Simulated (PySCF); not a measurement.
Geometry relaxation, with input and output: C$_{3}$H$_{6}$O$_{2}$Si

C$_{3}$H$_{6}$O$_{2}$Si, computed with PBE0-D3(BJ)/def2-SVP geometry optimisation, gas phase (PySCF 2.14.0).

It belongs to a series of runs on one base structure; here: H on Si replaced by COOH.

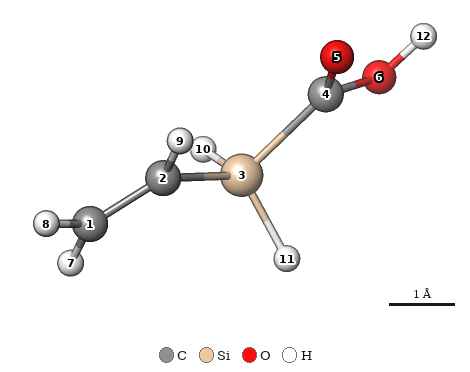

Figure 1. The structure as given in the input (ball-and-stick view, seen at a tilt; atoms are numbered from 1 in the order of the input). Bond lengths as drawn: C–C 1.34 Å, C–H 1.06 to 1.10 Å, C–O 1.22 to 1.37 Å, C–Si 1.87 to 1.89 Å, H–O 0.97 Å and H–Si 1.45 to 1.49 Å.

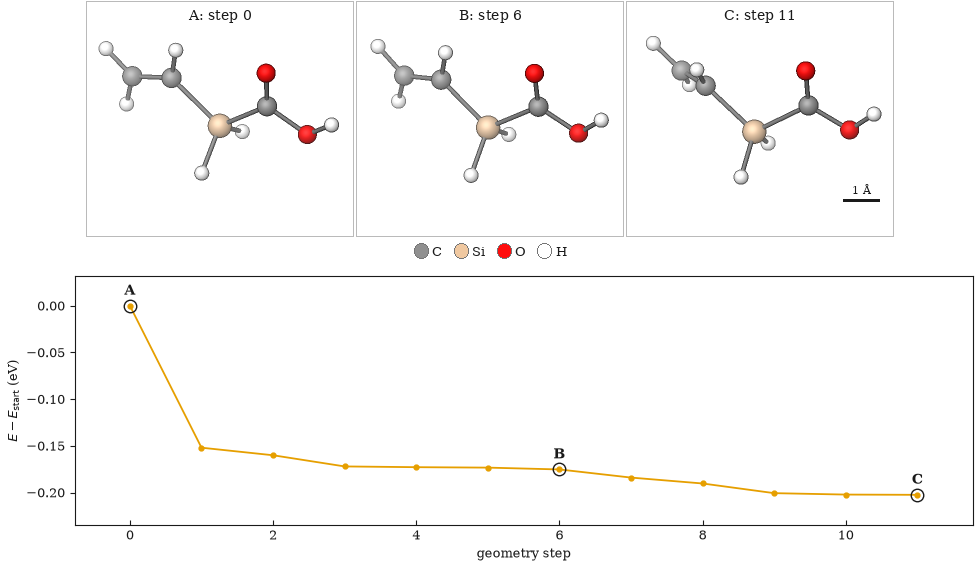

Figure 2. Frames of the relaxation (ball-and-stick view, seen at a tilt) above the curves, on which the letters mark them (steps are counted from 0).

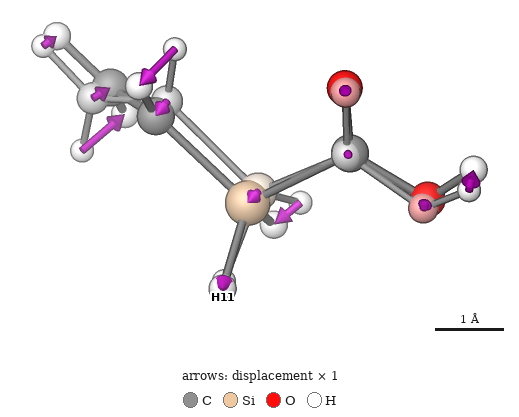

Figure 3. Start (faint) and end (solid) with the displacements as pink arrows, at true length (ball-and-stick view, seen at a tilt). The two geometries are laid on each other by the best rigid fit. The energy falls by 0.202 eV in 11 geometry steps. The largest force component goes from 2.9 to 0.017 eV/Å. The largest move after the best rigid fit is that of H7, 0.90 Å. By element the largest moves are H 0.90 Å, C 0.33 Å, Si 0.28 Å, O 0.22 Å. Distances before and after: Si3–C4 1.872 → 1.931 Å, Si3–H10 1.451 → 1.492 Å, C1–H8 1.060 → 1.096 Å, C4–O6 1.371 → 1.341 Å. Among the angles that change: Si3–C4–O5 129.4° → 123.5°, C4–O6–H12 111.6° → 106.8°, O5–C4–O6 119.3° → 122.5°. (Atoms are counted from 1 in the order of the input.)

The input that produced these results follows, with the program's output.

## The input
```
{"job": {"xc": "PBE0", "basis": "def2-SVP", "d3": "d3bj", "grid": 1, "shake": 0.01, "kind": "geom"}, "charge": 0, "multiplicity": 1}
C      2.443070    -0.157860    -0.708980
C      1.177380    -0.494280    -0.412410
Si    -0.145550     0.661290     0.283410
C     -1.724070    -0.341450     0.363780
O     -1.892410    -1.535540     0.178510
O     -2.801840     0.449020     0.667180
H      2.779820     0.876600    -0.573090
H      3.162100    -0.820320    -1.118300
H      0.887630    -1.515380    -0.554850
H     -0.388740     1.833710    -0.536780
H      0.159820     1.085160     1.674210
H     -3.617510    -0.069240     0.728290
```

The first line tells a small driver script what to run in PySCF; the rest is the geometry in Å.

Launched with:
```bash
OMP_NUM_THREADS=1 python <driver script> task.json out
```

## What the program printed
```
step   0  E = -557.13972242  max force = 0.055642
step   1  E = -557.14530756  max force = 0.005797
step   2  E = -557.14560522  max force = 0.008549
step   3  E = -557.14604511  max force = 0.001829
step   4  E = -557.14607468  max force = 0.000636
step   5  E = -557.14609184  max force = 0.000824
step   6  E = -557.14616381  max force = 0.002243
step   7  E = -557.14648377  max force = 0.005453
step   8  E = -557.14671630  max force = 0.004657
step   9  E = -557.14709688  max force = 0.001452
step  10  E = -557.14715250  max force = 0.000703
step  11  E = -557.14716258  max force = 0.000329
optimisation converged
```

## Trajectory as extended XYZ (Å, eV, eV/Å), 9 of the 12 frames kept, from step=0 to step=11
```
12
Properties=species:S:1:pos:R:3:forces:R:3 step=0 energy=-15160.54405
C     2.4431   -0.1579   -0.7090   -1.3352   1.3058   0.5453
C     1.1774   -0.4943   -0.4124    0.4500   0.9340   0.1885
Si   -0.1456    0.6613    0.2834    1.3308  -0.6100   0.1352
C    -1.7241   -0.3414    0.3638   -2.8612  -1.5867   0.0309
O    -1.8924   -1.5355    0.1785    0.7954   1.2855   0.1587
O    -2.8018    0.4490    0.6672    1.0392   0.3115  -0.0517
H     2.7798    0.8766   -0.5731    0.1212   0.0076  -0.0126
H     3.1621   -0.8203   -1.1183    0.8160  -1.0170  -0.4329
H     0.8876   -1.5154   -0.5548   -0.4042  -0.9550  -0.1493
H    -0.3887    1.8337   -0.5368   -0.1030   0.6423  -0.4479
H     0.1598    1.0852    1.6742    0.0205   0.0817   0.1369
H    -3.6175   -0.0692    0.7283    0.1305  -0.3997  -0.1009
12
Properties=species:S:1:pos:R:3:forces:R:3 step=1 energy=-15160.69603
C     2.4065   -0.1516   -0.7045   -0.0580   0.2197  -0.0886
C     1.1420   -0.4593   -0.3983    0.0639   0.0531   0.0948
Si   -0.1318    0.7224    0.3041    0.2699  -0.1764   0.0447
C    -1.7400   -0.3140    0.3684   -0.1261   0.0259  -0.0764
O    -1.7158   -1.4974    0.1488   -0.2981  -0.1640   0.0688
O    -2.8594    0.3650    0.6629    0.0555  -0.0648   0.0233
H     2.8055    0.8608   -0.5820    0.0195   0.0632   0.0248
H     3.1090   -0.8759   -1.1266   -0.0061  -0.1358   0.0421
H     0.8065   -1.4934   -0.5402   -0.0963  -0.0225  -0.0180
H    -0.3572    1.9275   -0.5265    0.0098   0.1938  -0.1226
H     0.1819    1.1476    1.6983    0.0189   0.0469   0.0563
H    -3.6071   -0.2600    0.6870    0.1470  -0.0390  -0.0492
12
Properties=species:S:1:pos:R:3:forces:R:3 step=3 energy=-15160.71610
C     2.4141   -0.1270   -0.7118    0.0185   0.0380   0.0050
C     1.1603   -0.4646   -0.3935   -0.0013  -0.0346   0.0010
Si   -0.1248    0.6920    0.3037   -0.0143   0.0155  -0.0289
C    -1.7596   -0.3353    0.3611    0.0829  -0.0330   0.0067
O    -1.8054   -1.5247    0.1675   -0.0214   0.0941   0.0077
O    -2.8460    0.3895    0.6589    0.0228  -0.0332  -0.0264
H     2.7925    0.8954   -0.5909    0.0085  -0.0204  -0.0060
H     3.1297   -0.8572   -1.1074   -0.0245   0.0120  -0.0069
H     0.8324   -1.5025   -0.5387    0.0111  -0.0112   0.0170
H    -0.3379    1.9106   -0.5351    0.0045  -0.0152   0.0237
H     0.1795    1.1269    1.7015   -0.0191  -0.0064  -0.0060
H    -3.5946   -0.2316    0.6761   -0.0678  -0.0056   0.0130
12
Properties=species:S:1:pos:R:3:forces:R:3 step=4 energy=-15160.71691
C     2.4144   -0.1240   -0.7112    0.0068  -0.0087  -0.0327
C     1.1635   -0.4669   -0.3867   -0.0037   0.0145   0.0201
Si   -0.1244    0.6902    0.3072   -0.0017  -0.0041  -0.0050
C    -1.7585   -0.3352    0.3609    0.0037   0.0069  -0.0149
O    -1.8027   -1.5233    0.1647   -0.0139  -0.0020   0.0075
O    -2.8482    0.3886    0.6512    0.0026  -0.0135  -0.0008
H     2.7961    0.8975   -0.5974   -0.0175   0.0050   0.0065
H     3.1255   -0.8533   -1.1150    0.0032  -0.0054   0.0051
H     0.8403   -1.5071   -0.5269    0.0083   0.0002   0.0090
H    -0.3367    1.9080   -0.5301    0.0082   0.0059   0.0028
H     0.1725    1.1252    1.7059   -0.0072  -0.0021   0.0064
H    -3.6019   -0.2280    0.6687    0.0111   0.0032  -0.0040
12
Properties=species:S:1:pos:R:3:forces:R:3 step=6 energy=-15160.71933
C     2.4097   -0.1047   -0.7234   -0.0633  -0.0079   0.0041
C     1.1847   -0.4762   -0.3364    0.0002  -0.0031  -0.0298
Si   -0.1197    0.6728    0.3374   -0.0001   0.0062   0.0155
C    -1.7577   -0.3439    0.3398   -0.0832   0.0449  -0.0067
O    -1.8136   -1.5300    0.1424    0.0479  -0.1153  -0.0161
O    -2.8475    0.3909    0.5993   -0.0418   0.0538   0.0205
H     2.7483    0.9356   -0.6647    0.0384   0.0163  -0.0099
H     3.1307   -0.8258   -1.1231    0.0252   0.0069   0.0010
H     0.8925   -1.5305   -0.4309    0.0027  -0.0009   0.0368
H    -0.3056    1.8983   -0.4926    0.0145   0.0204  -0.0144
H     0.1294    1.0991    1.7483    0.0099  -0.0211   0.0071
H    -3.6112   -0.2140    0.5953    0.0496  -0.0001  -0.0083
12
Properties=species:S:1:pos:R:3:forces:R:3 step=7 energy=-15160.72804
C     2.3623   -0.0449   -0.7720   -0.1625  -0.0343   0.1228
C     1.2651   -0.4751   -0.1377   -0.0318  -0.0542  -0.1411
Si   -0.1114    0.6269    0.4567    0.0081   0.0836   0.0598
C    -1.7421   -0.3733    0.2481   -0.1985   0.1047  -0.0029
O    -1.8066   -1.5532    0.0300    0.1330  -0.2804  -0.0445
O    -2.8380    0.3822    0.4002   -0.1196   0.1670   0.0354
H     2.5370    1.0205   -0.9492    0.1023   0.0415  -0.0472
H     3.1206   -0.7441   -1.1378    0.0616   0.0376  -0.0385
H     1.1124   -1.5567   -0.0264    0.0239   0.0025   0.1009
H    -0.1991    1.8913   -0.3268    0.0313   0.0310  -0.0495
H    -0.0456    0.9962    1.9047    0.0600  -0.0774   0.0056
H    -3.6145   -0.1983    0.3015    0.0923  -0.0216  -0.0010
12
Properties=species:S:1:pos:R:3:forces:R:3 step=8 energy=-15160.73437
C     2.3193   -0.0275   -0.7936   -0.1288  -0.0582   0.1536
C     1.2996   -0.4668   -0.0459   -0.0490  -0.0567  -0.1455
Si   -0.1084    0.6122    0.5089   -0.0156   0.0886   0.0801
C    -1.7286   -0.3814    0.2023   -0.1720   0.1038   0.0066
O    -1.7840   -1.5595   -0.0286    0.1159  -0.2395  -0.0396
O    -2.8286    0.3771    0.3080   -0.1108   0.1434   0.0176
H     2.4009    1.0257   -1.0786    0.0970   0.0368  -0.0618
H     3.1041   -0.7052   -1.1436    0.0555   0.0409  -0.0502
H     1.2311   -1.5397    0.1771    0.0437   0.0223   0.0837
H    -0.1489    1.8958   -0.2473    0.0278   0.0187  -0.0528
H    -0.1170    0.9422    1.9680    0.0667  -0.0779   0.0050
H    -3.5993   -0.2013    0.1649    0.0696  -0.0222   0.0033
12
Properties=species:S:1:pos:R:3:forces:R:3 step=10 energy=-15160.74624
C     2.2934   -0.0271   -0.8084    0.0279   0.0062  -0.0069
C     1.2998   -0.4582   -0.0233   -0.0083   0.0058  -0.0192
Si   -0.1152    0.6169    0.5280   -0.0093  -0.0061  -0.0202
C    -1.7410   -0.3683    0.1844    0.0293   0.0144   0.0119
O    -1.7641   -1.5477   -0.0592   -0.0185   0.0319   0.0099
O    -2.8554    0.3735    0.2759    0.0249  -0.0362  -0.0054
H     2.3434    1.0057   -1.1730   -0.0167  -0.0074   0.0022
H     3.1086   -0.6864   -1.1275   -0.0064  -0.0031   0.0044
H     1.2987   -1.5081    0.2966   -0.0018   0.0030   0.0073
H    -0.1229    1.9129   -0.2126   -0.0022  -0.0039   0.0126
H    -0.1012    0.8856    1.9983   -0.0003  -0.0064   0.0038
H    -3.6040   -0.2271    0.1122   -0.0186   0.0018  -0.0005
12
Properties=species:S:1:pos:R:3:forces:R:3 step=11 energy=-15160.74651
C     2.2889   -0.0270   -0.8156    0.0020   0.0150  -0.0108
C     1.3035   -0.4527   -0.0173    0.0027  -0.0086  -0.0054
Si   -0.1158    0.6166    0.5341    0.0059  -0.0042  -0.0169
C    -1.7388   -0.3684    0.1826   -0.0010   0.0064   0.0019
O    -1.7599   -1.5471   -0.0633   -0.0031  -0.0037   0.0042
O    -2.8547    0.3707    0.2697    0.0047  -0.0015  -0.0019
H     2.3241    0.9984   -1.2016   -0.0041   0.0018   0.0084
H     3.1087   -0.6841   -1.1268   -0.0074  -0.0059  -0.0007
H     1.3157   -1.4966    0.3211   -0.0014  -0.0010   0.0102
H    -0.1227    1.9167   -0.1981   -0.0049   0.0043   0.0065
H    -0.1058    0.8741    2.0066    0.0033  -0.0030   0.0008
H    -3.6031   -0.2290    0.1000    0.0033   0.0006   0.0036
```

## Results in brief

```csv
quantity,value
outcome,converged
total energy,−557.147163 hartree
dipole moment,0.91 D
point group,C1
hardware,"1 CPU thread, shared host"
wall time,57 s
peak memory,0.48 GiB
```

Hardware: one thread of Arm Neoverse V1. The machine was shared with other jobs.
